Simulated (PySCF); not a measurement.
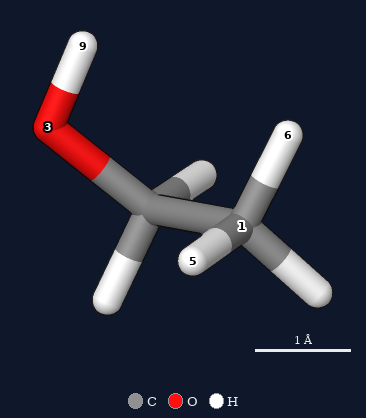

The structure as given in the input (stick view, seen at a tilt; atoms are numbered from 1 in the order of the input). Bond lengths as drawn: C–C 1.51 Å, C–H 1.09 to 1.10 Å, C–O 1.41 Å and H–O 0.96 Å.

# Geometry relaxation of C$_{2}$H$_{6}$O (part 1 of 2)

- system: C$_{2}$H$_{6}$O, SMILES CCO
- method: BP86/def2-SVP, RKS (PySCF 2.14.0)

The geometry comes from this level: PBE0-D4/def2-TZVP symmetrised. Figures and captions count atoms from 1; the log counts them from 0 in places.

The input (calc.py)
```python
from pyscf import gto, dft, symm
from pyscf.hessian import thermo
from pyscf.geomopt.geometric_solver import kernel as optimise

molecule = gto.M(
    atom='''
C   -0.873997   0.663447  -0.685319
C   -0.030197  -0.508153  -0.232219
O    0.867903  -0.169553   0.804681
H   -1.519597   0.377247  -1.519819
H   -0.239997   1.492747  -1.005919
H   -1.519197   1.019947   0.123881
H    0.594703  -0.864753  -1.054419
H   -0.675397  -1.345753   0.068681
H    0.357403   0.161447   1.548081
''',
    basis='def2-svp',
    verbose=3,
    charge=0,
    max_memory=1860,
)

mf = dft.RKS(molecule)
mf.xc = 'bp86'
mf.conv_tol = 1e-10
mf.grids.level = 4
converged, mol_eq = optimise(mf, maxsteps=80)
print('converged:', converged)
print(mol_eq.tostring())

mf.reset(mol_eq)
molecule = mol_eq
mf.kernel()
energy = mf.e_tot
print(f'total energy: {energy:.8f} hartree')
hess = mf.Hessian().kernel()
modes = thermo.harmonic_analysis(molecule, hess)
thermo.dump_normal_mode(molecule, modes)
symm.geom.TOLERANCE = 1e-3  # for the symmetry number
th = thermo.thermo(mf, modes['freq_au'], 298.15, 101325)
thermo.dump_thermo(molecule, th)
```

Run on 1 thread of Arm Neoverse V2, 24 GiB of memory available, shared host.

Launch command:
```bash
OMP_NUM_THREADS=1 python calc.py
```

Log
```
#|     Arguments passed to driver run_optimizer():      |#
customengine              <pyscf.geomopt.geometric_solver.PySCFEngine object>
maxiter                   80
----------------------------------------------------------
Custom engine selected.
Bonds will be generated from interatomic distances less than 1.20 times sum of covalent radii
27 internal coordinates being used (instead of 27 Cartesians)
Internal coordinate system (atoms numbered from 1):
Distance 1-2
Distance 1-4
Distance 1-5
Distance 1-6
Distance 2-3
Distance 2-7
Distance 2-8
Distance 3-9
Angle 2-1-4
Angle 2-1-5
Angle 2-1-6
Angle 4-1-5
Angle 4-1-6
Angle 5-1-6
Angle 1-2-3
Angle 1-2-7
Angle 1-2-8
Angle 3-2-7
Angle 3-2-8
Angle 7-2-8
Angle 2-3-9
Dihedral 4-1-2-3
Dihedral 4-1-2-7
Dihedral 4-1-2-8
Dihedral 5-1-2-3
Dihedral 5-1-2-7
Dihedral 5-1-2-8
Dihedral 6-1-2-3
Dihedral 6-1-2-7
Dihedral 6-1-2-8
Dihedral 1-2-3-9
Dihedral 7-2-3-9
Dihedral 8-2-3-9
Translation-X 1-9
Translation-Y 1-9
Translation-Z 1-9
Rotation-A 1-9
Rotation-B 1-9
Rotation-C 1-9
<class 'geometric.internal.Distance'> : 8
<class 'geometric.internal.Angle'> : 13
<class 'geometric.internal.Dihedral'> : 12
<class 'geometric.internal.TranslationX'> : 1
<class 'geometric.internal.TranslationY'> : 1
<class 'geometric.internal.TranslationZ'> : 1
<class 'geometric.internal.RotationA'> : 1
<class 'geometric.internal.RotationB'> : 1
<class 'geometric.internal.RotationC'> : 1
> ===== Optimization Info: ====
> Job type: Energy minimization
> Maximum number of optimization cycles: 80
> Initial / maximum trust radius (Angstrom): 0.100 / 0.300
> Convergence Criteria:
> Will converge when all 5 criteria are reached:
>  |Delta-E| < 1.00e-06
>  RMS-Grad  < 3.00e-04
>  Max-Grad  < 4.50e-04
>  RMS-Disp  < 1.20e-03
>  Max-Disp  < 1.80e-03
> === End Optimization Info ===

Geometry optimization cycle 1
Cartesian coordinates (Angstrom)
 Atom        New coordinates             dX        dY        dZ
   C  -0.873997   0.663447  -0.685319    0.000000  0.000000  0.000000
   C  -0.030197  -0.508153  -0.232219    0.000000  0.000000  0.000000
   O   0.867903  -0.169553   0.804681    0.000000  0.000000  0.000000
   H  -1.519597   0.377247  -1.519819    0.000000  0.000000  0.000000
   H  -0.239997   1.492747  -1.005919    0.000000 -0.000000  0.000000
   H  -1.519197   1.019947   0.123881    0.000000  0.000000  0.000000
   H   0.594703  -0.864753  -1.054419    0.000000  0.000000  0.000000
   H  -0.675397  -1.345753   0.068681    0.000000  0.000000  0.000000
   H   0.357403   0.161447   1.548081    0.000000  0.000000 -0.000000

WARN: Mole.unit (angstrom) is changed to Bohr

converged SCF energy = -154.917146271211
--------------- RKS_Scanner gradients ---------------
         x                y                z
0 C    -0.0013852589     0.0041156680     0.0005738264
1 C    -0.0017465785    -0.0063015774    -0.0076026238
2 O    -0.0154315150     0.0028020379     0.0056595436
3 H     0.0073357342     0.0019783085     0.0088025072
4 H    -0.0064036988    -0.0088975807     0.0032048158
5 H     0.0068144477    -0.0039425592    -0.0080784752
6 H    -0.0060942324     0.0046345547     0.0095059137
7 H     0.0081920892     0.0101754430    -0.0014051342
8 H     0.0087182623    -0.0045641272    -0.0106590391
----------------------------------------------
cycle 1: E = -154.917146271  dE = -154.917  norm(grad) = 0.0363692
Step    0 : Gradient = 1.212e-02/1.667e-02 (rms/max) Energy = -154.9171462712
Hessian Eigenvalues: 2.30000e-02 2.30000e-02 5.00000e-02 ... 3.45818e-01 4.35418e-01 5.53376e-01

Geometry optimization cycle 2
Cartesian coordinates (Angstrom)
 Atom        New coordinates             dX        dY        dZ
   C  -0.879448   0.667641  -0.690568   -0.005451  0.004194 -0.005249
   C  -0.022898  -0.511722  -0.223771    0.007299 -0.003569  0.008448
   O   0.888598  -0.171042   0.814649    0.020695 -0.001489  0.009968
   H  -1.537026   0.380982  -1.538917   -0.017429  0.003735 -0.019098
   H  -0.237409   1.511859  -1.016173    0.002588  0.019112 -0.010254
   H  -1.537266   1.033451   0.127988   -0.018069  0.013504  0.004107
   H   0.606426  -0.876815  -1.063644    0.011723 -0.012062 -0.009225
   H  -0.683520  -1.366209   0.070933   -0.008123 -0.020456  0.002252
   H   0.364242   0.158461   1.567006    0.006839 -0.002986  0.018925
converged SCF energy = -154.918701751048
--------------- RKS_Scanner gradients ---------------
         x                y                z
0 C    -0.0004319249     0.0004428388    -0.0000240883
1 C    -0.0005343173    -0.0007973728    -0.0010048144
2 O    -0.0008283686     0.0002170431     0.0019352808
3 H    -0.0001066566     0.0001305091    -0.0000968253
4 H    -0.0000071381    -0.0002040973    -0.0001179609
5 H     0.0001571260    -0.0002155636    -0.0001356417
6 H     0.0001474153     0.0003178630     0.0001300794
7 H     0.0002958738     0.0003081416     0.0001244894
8 H     0.0013073201    -0.0002003511    -0.0008088360
----------------------------------------------
cycle 2: E = -154.918701751  dE = -0.00155548  norm(grad) = 0.00311719
Step    1 : Displace = 2.027e-02/2.612e-02 (rms/max) Trust = 1.000e-01 (=) Grad = 1.039e-03/2.116e-03 (rms/max) E (change) = -154.9187017510 (-1.555e-03) Quality = 1.004
Hessian Eigenvalues: 2.29609e-02 2.30000e-02 5.00000e-02 ... 3.46629e-01 4.43790e-01 5.42689e-01

Geometry optimization cycle 3
Cartesian coordinates (Angstrom)
 Atom        New coordinates             dX        dY        dZ
   C  -0.878112   0.667513  -0.689255    0.001337 -0.000128  0.001313
   C  -0.021745  -0.511585  -0.223592    0.001153  0.000137  0.000179
   O   0.889494  -0.168152   0.812332    0.000896  0.002889 -0.002317
   H  -1.535971   0.379472  -1.536879    0.001055 -0.001510  0.002038
   H  -0.236746   1.512543  -1.015185    0.000663  0.000685  0.000988
   H  -1.535885   1.034368   0.129606    0.001381  0.000917  0.001619
   H   0.605625  -0.878595  -1.064521   -0.000801 -0.001781 -0.000876
   H  -0.683036  -1.366404   0.071506    0.000484 -0.000195  0.000573
   H   0.358139   0.157541   1.563327   -0.006103 -0.000920 -0.003679
converged SCF energy = -154.918714081328
--------------- RKS_Scanner gradients ---------------
         x                y                z
0 C    -0.0000239540     0.0001206406     0.0001942234
1 C    -0.0002538680    -0.0002452186    -0.0001185349
2 O     0.0000595647    -0.0001049841     0.0001556778
3 H    -0.0000163663    -0.0000498614    -0.0000447500
4 H     0.0000533636     0.0000271302    -0.0000993615
5 H    -0.0000142998    -0.0000023658     0.0000372974
6 H     0.0001649521     0.0001473104     0.0000369771
7 H     0.0000271267     0.0000254026     0.0000459053
8 H     0.0000025919     0.0000809717    -0.0002053515
----------------------------------------------
cycle 3: E = -154.918714081  dE = -1.23303e-05  norm(grad) = 0.000593801
Step    2 : Displace = 3.180e-03/7.198e-03 (rms/max) Trust = 1.414e-01 (+) Grad = 1.979e-04/3.723e-04 (rms/max) E (change) = -154.9187140813 (-1.233e-05) Quality = 1.033
Hessian Eigenvalues: 2.01066e-02 2.30000e-02 4.99991e-02 ... 3.47470e-01 4.46913e-01 5.31505e-01

Geometry optimization cycle 4
Cartesian coordinates (Angstrom)
 Atom        New coordinates             dX        dY        dZ
   C  -0.878117   0.667495  -0.689759   -0.000006 -0.000018 -0.000504
   C  -0.021412  -0.510901  -0.223406    0.000333  0.000683  0.000187
   O   0.889928  -0.166956   0.812098    0.000433  0.001197 -0.000234
   H  -1.535870   0.379180  -1.537256    0.000100 -0.000293 -0.000377
   H  -0.237141   1.512807  -1.015406   -0.000395  0.000264 -0.000221
   H  -1.536097   1.034579   0.128833   -0.000211  0.000211 -0.000773
   H   0.604683  -0.879104  -1.064775   -0.000941 -0.000509 -0.000254
   H  -0.682760  -1.365762   0.071880    0.000276  0.000641  0.000374
   H   0.358644   0.155471   1.564907    0.000505 -0.002071  0.001580
converged SCF energy = -154.918715794472
--------------- RKS_Scanner gradients ---------------
         x                y                z
0 C     0.0000263477    -0.0000032666     0.0000658922
1 C    -0.0000542433    -0.0000345604    -0.0000577520
2 O     0.0001286841    -0.0001442889     0.0000067050
3 H    -0.0000156212    -0.0000178929     0.0000049535
4 H     0.0000089916    -0.0000021091    -0.0000384275
5 H    -0.0000039191     0.0000126203     0.0000231912
6 H     0.0000220585     0.0000667568    -0.0000256397
7 H    -0.0000062078    -0.0000295460    -0.0000147405
8 H    -0.0001069339     0.0001513110     0.0000379883
----------------------------------------------
cycle 4: E = -154.918715794  dE = -1.71314e-06  norm(grad) = 0.00030872
Step    3 : Displace = 1.183e-03/2.693e-03 (rms/max) Trust = 2.000e-01 (+) Grad = 1.029e-04/1.935e-04 (rms/max) E (change) = -154.9187157945 (-1.713e-06) Quality = 1.525
Hessian Eigenvalues: 7.61919e-03 2.30042e-02 4.99940e-02 ... 3.48969e-01 4.48150e-01 5.93332e-01

Geometry optimization cycle 5
Cartesian coordinates (Angstrom)
 Atom        New coordinates             dX        dY        dZ
   C  -0.878454   0.667744  -0.690748   -0.000337  0.000249 -0.000989
   C  -0.021211  -0.509672  -0.223005    0.000201  0.001229  0.000400
   O   0.890815  -0.164734   0.811138    0.000887  0.002222 -0.000960
   H  -1.535595   0.378794  -1.538390    0.000275 -0.000386 -0.001133
   H  -0.237930   1.513486  -1.015922   -0.000788  0.000679 -0.000516
   H  -1.537084   1.035128   0.127157   -0.000987  0.000549 -0.001676
   H   0.603598  -0.879856  -1.064469   -0.001085 -0.000752  0.000306
   H  -0.682266  -1.364484   0.073346    0.000494  0.001279  0.001466
   H   0.360209   0.150662   1.567444    0.001565 -0.004808  0.002538
converged SCF energy = -154.918717344938
--------------- RKS_Scanner gradients ---------------
         x                y                z
0 C     0.0000485606    -0.0001078520    -0.0000902176
1 C     0.0001208365     0.0002177890     0.0001100088
2 O     0.0000533323    -0.0001554547    -0.0001290369
3 H    -0.0000168675     0.0000193874     0.0000522639
4 H    -0.0000354996    -0.0000084133     0.0000283558
5 H     0.0000088022     0.0000299024     0.0000000973
6 H    -0.0000685020    -0.0000332350    -0.0000247591
7 H    -0.0000037678    -0.0000841963    -0.0000688638
8 H    -0.0001077276     0.0001210046     0.0001246196
----------------------------------------------
cycle 5: E = -154.918717345  dE = -1.55047e-06  norm(grad) = 0.000454376
Step    4 : Displace = 2.455e-03/5.740e-03 (rms/max) Trust = 2.828e-01 (+) Grad = 1.515e-04/2.723e-04 (rms/max) E (change) = -154.9187173449 (-1.550e-06) Quality = 1.241
Hessian Eigenvalues: 4.53654e-03 2.30096e-02 4.99920e-02 ... 3.51838e-01 4.52416e-01 5.87826e-01

Geometry optimization cycle 6
Cartesian coordinates (Angstrom)
 Atom        New coordinates             dX        dY        dZ
   C  -0.878782   0.667987  -0.691321   -0.000329  0.000243 -0.000573
   C  -0.021260  -0.509007  -0.222873   -0.000049  0.000665  0.000132
   O   0.891406  -0.163048   0.810286    0.000592  0.001685 -0.000852
   H  -1.535233   0.378524  -1.539337    0.000362 -0.000270 -0.000947
   H  -0.238270   1.513832  -1.016301   -0.000341  0.000346 -0.000379
   H  -1.537956   1.035373   0.126120   -0.000872  0.000246 -0.001037
   H   0.603093  -0.880083  -1.064310   -0.000505 -0.000227  0.000159
   H  -0.682122  -1.363477   0.074734    0.000144  0.001006  0.001388
   H   0.361421   0.147230   1.568969    0.001212 -0.003433  0.001524
converged SCF energy = -154.918717955023
--------------- RKS_Scanner gradients ---------------
         x                y                z
0 C     0.0000396924    -0.0001035289    -0.0000931493
1 C     0.0001328066     0.0002086374     0.0001322282
2 O    -0.0000512439    -0.0000831957    -0.0001007089
3 H    -0.0000111731     0.0000140192     0.0000454137
4 H    -0.0000266906     0.0000021662     0.0000331440
5 H     0.0000068932     0.0000268937     0.0000006530
6 H    -0.0000562070    -0.0000514193    -0.0000238140
7 H    -0.0000063780    -0.0000667831    -0.0000613123
8 H    -0.0000285529     0.0000521189     0.0000702415
----------------------------------------------
cycle 6: E = -154.918717955  dE = -6.10084e-07  norm(grad) = 0.000383898
Step    5 : Displace = 1.733e-03/4.021e-03 (rms/max) Trust = 3.000e-01 (+) Grad = 1.280e-04/2.804e-04 (rms/max) E (change) = -154.9187179550 (-6.101e-07) Quality = 1.252
Hessian Eigenvalues: 3.50459e-03 2.30157e-02 4.99864e-02 ... 3.49211e-01 4.47508e-01 5.70642e-01

Geometry optimization cycle 7
Cartesian coordinates (Angstrom)
 Atom        New coordinates             dX        dY        dZ
   C  -0.879058   0.668187  -0.691626   -0.000275  0.000200 -0.000305
   C  -0.021376  -0.508714  -0.222894   -0.000117  0.000293 -0.000021
   O   0.891888  -0.161956   0.809630    0.000482  0.001092 -0.000656
   H  -1.534936   0.378454  -1.540055    0.000297 -0.000069 -0.000719
   H  -0.238380   1.513951  -1.016566   -0.000110  0.000119 -0.000265
   H  -1.538617   1.035431   0.125526   -0.000661  0.000057 -0.000594
   H   0.602901  -0.880032  -1.064268   -0.000192  0.000051  0.000043
   H  -0.682068  -1.362792   0.075896    0.000054  0.000685  0.001162
   H   0.362164   0.145074   1.569676    0.000743 -0.002156  0.000707
converged SCF energy = -154.918718253872
--------------- RKS_Scanner gradients ---------------
         x                y                z
0 C     0.0000100089    -0.0000371260    -0.0000408351
1 C     0.0000672932     0.0000848639     0.0000792694
2 O    -0.0000668643    -0.0000170519    -0.0000344255
3 H    -0.0000061773     0.0000024394     0.0000155458
4 H    -0.0000070079     0.0000045946     0.0000119998
5 H     0.0000037671     0.0000107351     0.0000027997
6 H    -0.0000131887    -0.0000234167    -0.0000085614
7 H    -0.0000060659    -0.0000235006    -0.0000243530
8 H     0.0000173472    -0.0000026994     0.0000014729
----------------------------------------------
cycle 7: E = -154.918718254  dE = -2.98849e-07  norm(grad) = 0.000173297
Step    6 : Displace = 1.112e-03/2.458e-03 (rms/max) Trust = 3.000e-01 (=) Grad = 5.777e-05/1.342e-04 (rms/max) E (change) = -154.9187182539 (-2.988e-07) Quality = 1.267
Hessian Eigenvalues: 3.69946e-03 2.28122e-02 4.97258e-02 ... 3.48613e-01 4.36197e-01 5.83065e-01

Geometry optimization cycle 8
Cartesian coordinates (Angstrom)
 Atom        New coordinates             dX        dY        dZ
   C  -0.879116   0.668225  -0.691638   -0.000059  0.000038 -0.000012
   C  -0.021426  -0.508748  -0.222990   -0.000049 -0.000034 -0.000096
   O   0.892032  -0.161784   0.809453    0.000144  0.000172 -0.000177
   H  -1.534841   0.378518  -1.540220    0.000094  0.000064 -0.000165
   H  -0.238340   1.513924  -1.016569    0.000040 -0.000027 -0.000003
   H  -1.538764   1.035357   0.125474   -0.000147 -0.000073 -0.000052
   H   0.602895  -0.879955  -1.064358   -0.000006  0.000077 -0.000090
   H  -0.682051  -1.362697   0.076161    0.000017  0.000095  0.000264
   H   0.362261   0.144931   1.569588    0.000097 -0.000143 -0.000087
converged SCF energy = -154.918718309449
--------------- RKS_Scanner gradients ---------------
         x                y                z
0 C    -0.0000014811    -0.0000014203    -0.0000072965
1 C     0.0000192866     0.0000091559     0.0000242123
2 O    -0.0000297062     0.0000020249    -0.0000047991
3 H    -0.0000020956    -0.0000019338     0.0000031714
4 H     0.0000002606     0.0000015223    -0.0000009271
5 H     0.0000023413     0.0000025885     0.0000023006
6 H     0.0000022872    -0.0000024666    -0.0000009906
7 H    -0.0000034119    -0.0000026456    -0.0000056558
8 H     0.0000116289    -0.0000079839    -0.0000070738
----------------------------------------------
cycle 8: E = -154.918718309  dE = -5.55767e-08  norm(grad) = 4.85791e-05
```

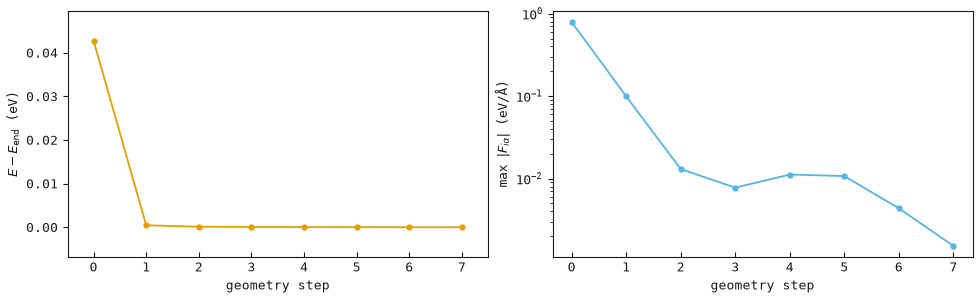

Progress of the relaxation, step by step (steps are counted from 0).

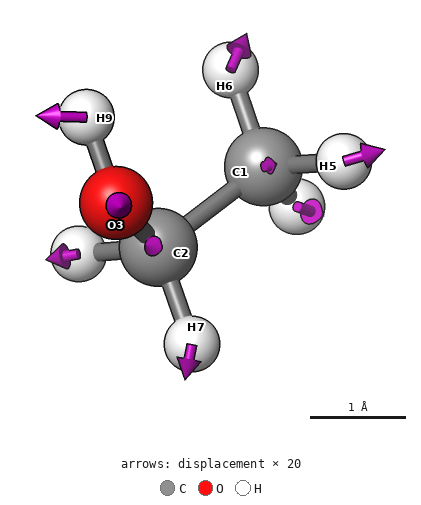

The starting structure with the displacements as pink arrows, magnified 20 times (ball-and-stick view, seen at a tilt). The two geometries are laid on each other by the best rigid fit. The largest move after the best rigid fit is that of H9, 0.028 Å. By element the largest moves are H 0.028 Å, O 0.026 Å, C 0.013 Å. Among the contacts that change: C2–H8 1.099 → 1.120 Å, C1–H4 1.093 → 1.111 Å, C1–C2 1.513 → 1.530 Å, O3–H9 0.961 → 0.976 Å. After 7 geometry steps the energy has fallen by 0.043 eV. The largest force component goes from 0.79 to 0.0015 eV/Å. (Atoms are counted from 1 in the order of the input.)

```
Step    7 : Displace = 1.713e-04/3.024e-04 (rms/max) Trust = 3.000e-01 (=) Grad = 1.619e-05/3.228e-05 (rms/max) E (change) = -154.9187183094 (-5.558e-08) Quality = 1.708
Hessian Eigenvalues: 3.69946e-03 2.28122e-02 4.97258e-02 ... 3.48613e-01 4.36197e-01 5.83065e-01
Converged! =D

converged: True
C          -0.87911609        0.66822521       -0.69163802
C          -0.02142582       -0.50874827       -0.22298999
O           0.89203166       -0.16178389        0.80945286
H          -1.53484147        0.37851836       -1.54022004
H          -0.23834001        1.51392413       -1.01656926
H          -1.53876415        1.03535706        0.12547375
H           0.60289489       -0.87995509       -1.06435774
H          -0.68205070       -1.36269697        0.07616069
H           0.36226076        0.14493080        1.56958832
converged SCF energy = -154.918718309448
total energy: -154.91871831 hartree
Mode                                 0                   1                   2
Irrep
Freq [cm^-1]                      271.5033            312.9180            412.1812
```

The PySCF run behind this (9 atoms in its input) took 3.4 min of wall time on one thread of Arm Neoverse V2. The machine was shared with other jobs.
